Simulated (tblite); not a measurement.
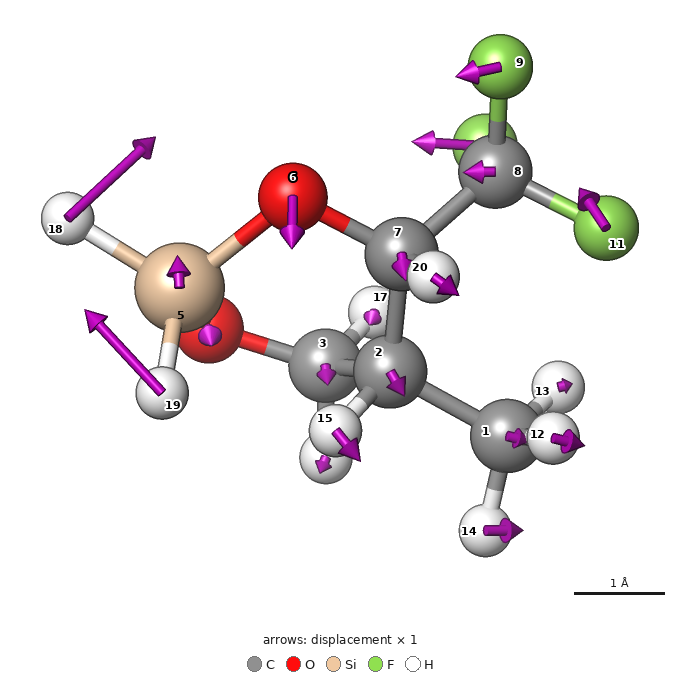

A relaxation of C5H9F3O2Si. The starting structure is drawn; purple arrows show the displacements, at their true length. The two geometries are superimposed by the best rigid fit.

A ball-and-stick model, seen at a tilt.

These are results of tblite 0.8.0, GFN2-xTB geometry optimisation, gas phase, not measurements. 

Which element moves most?

Answer. Hydrogen: up to 1.50 Å, against 0.86 Å for fluorine.

Describe the change and its energy.

Answer. After 116 geometry steps the energy has fallen by 1.186 eV. An H atom moves most after the best rigid fit: 1.50 Å. Largest moves by element: H 1.50 Å, F 0.86 Å, O 0.71 Å, Si 0.39 Å, C 0.38 Å. Near-neighbour distances that change, for instance: C–Si 2.565 → 3.018 Å, O–Si 1.717 → 1.626 Å, C–F 1.410 → 1.343 Å, O–Si 1.708 → 1.648 Å. Bond angles that change, for instance: C–O–Si 108.5° → 124.2°, Si–O–C 109.7° → 121.5°, O–Si–H 113.2° → 103.3°. Among other motions, torsion angles change about O–Si by about 70°, O–Si by about 60°, C–O by about 50°. Cost: 1.1 s on 1 thread of Arm Neoverse V1, with other jobs on the host.
